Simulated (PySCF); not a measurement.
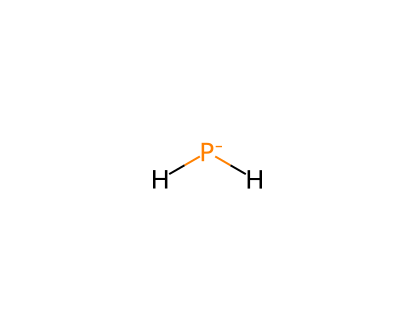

A structural formula. State: charge −1, singlet.

Give its SMILES.

[PH2-]

Give the formula, hydrogens included.

PH2, charge -1.

An optimisation with GFN2-xTB gave a structure of which point group?

C2v.

More results for the same structure follow; atom numbers are the same in all pictures, views and colours differ. The geometry was computed by an optimisation with GFN2-xTB. No frequency run is at hand to confirm it as a minimum.

**Shape**

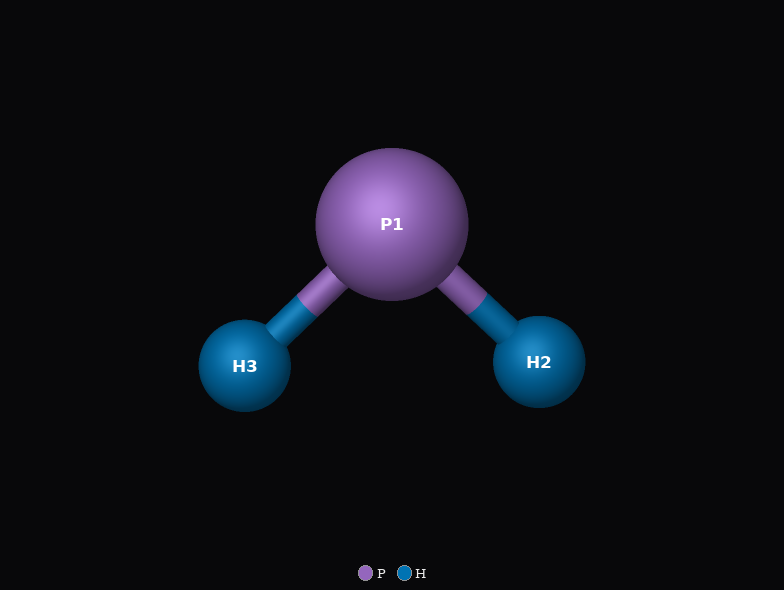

Numbered structure. No frequency run is at hand to confirm it as a minimum.

List the bonds and their lengths.

| bond | length (Å) | order |
| --- | --- | --- |
| P1–H2 | 1.344 | single |
| P1–H3 | 1.344 | single |

**Electronic properties**

No frequency run is at hand to confirm it as a minimum. Level of theory: PBE0/def2-SVPD, gas phase (PySCF 2.14.0).

Give the mean static polarisability at this level.

44.0 bohr³.

**Charges**

The questions are on ESP-fitted charges. No frequency run is at hand to confirm it as a minimum. Properties computed with PBE0/pcSseg-1, gas phase (PySCF 2.14.0).

List the ESP-fitted charges.

```tsv
atom	value (e)
P1	−1.14
H2	0.07
H3	0.07
```

**NMR shielding**

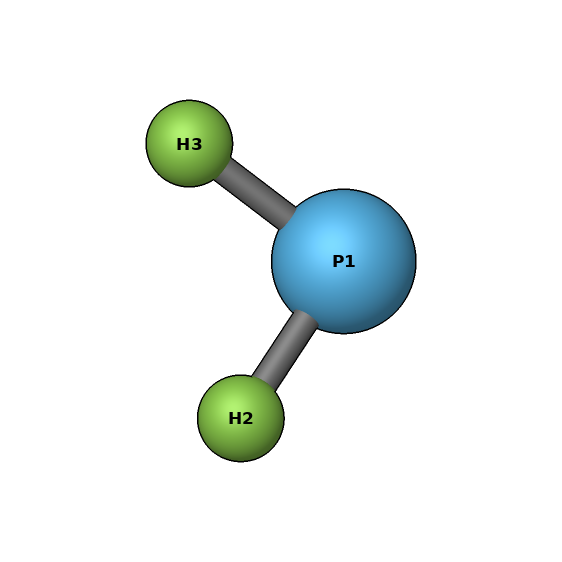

No frequency run is at hand to confirm it as a minimum. Method: GIAO PBE0/pcSseg-1 NMR shielding, non-relativistic, gas phase (PySCF 2.14.0). Principal shieldings σ11 ≤ σ22 ≤ σ33, span Ω = σ33 − σ11, skew κ = 3(σiso − σ22)/Ω.

Give the shielding tensors of the P atoms.

| atom | σ11 | σ22 | σ33 | σiso | Ω | κ |
| --- | --- | --- | --- | --- | --- | --- |
| P1 | 601.7 | 672.7 | 924.7 | 733.0 | 323.0 | 0.56 |

Shieldings and span in ppm.

The geometry is semi-empirical. Around P such bond lengths and angles can be off by a tenth of an ångström or more and by several degrees, and values that hang on the shape move with them.

Wall time of the runs with 3 atoms in the input: TDDFT PBE0/def2-SVPD, 0.43 s; PBE0/pcSseg-1 NMR shielding, 0.99 s. They ran on one thread of Arm Neoverse V2. Each time covers all that its run computed. The hosts were shared with other jobs.
